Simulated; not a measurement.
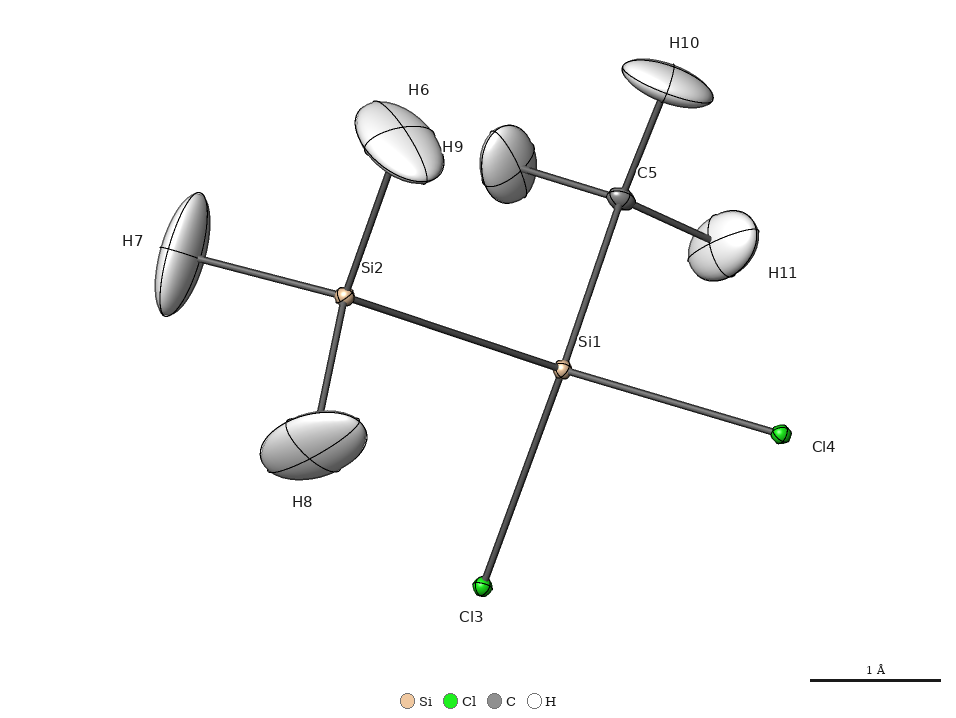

Displacement ellipsoids at the 50 % level, from the internal vibrations of the free molecule (harmonic, no overall translation or rotation; no half-axis is drawn under 0.075 Å). Vibrations computed with RKS PBE0-D4/def2-TZVP. Temperature: 100 K.

List U_eq and the three principal root-mean-square amplitudes for each kind of atom.

| atom | U_eq (Å²) | rms amplitudes (Å) |
| --- | --- | --- |
| Si1 | 0.0015 | 0.034, 0.040, 0.041 |
| Si2 | 0.0021 | 0.035, 0.047, 0.053 |
| Cl3, Cl4 | 0.0017 | 0.029, 0.038, 0.051 |
| C5 | 0.0042 | 0.051, 0.064, 0.077 |
| H6, H7 | 0.0496 | 0.097, 0.195, 0.318 |
| H8 | 0.0515 | 0.091, 0.196, 0.329 |
| H9, H10 | 0.0309 | 0.091, 0.166, 0.239 |
| H11 | 0.0306 | 0.099, 0.165, 0.234 |

The PBE0-D4/def2-TZVP vibrational analysis behind this (11 atoms in its input) needed 57 s on one NVIDIA H100 GPU, with 4 threads of AMD EPYC 7R13. The host and GPU were shared, and the program was a development build.
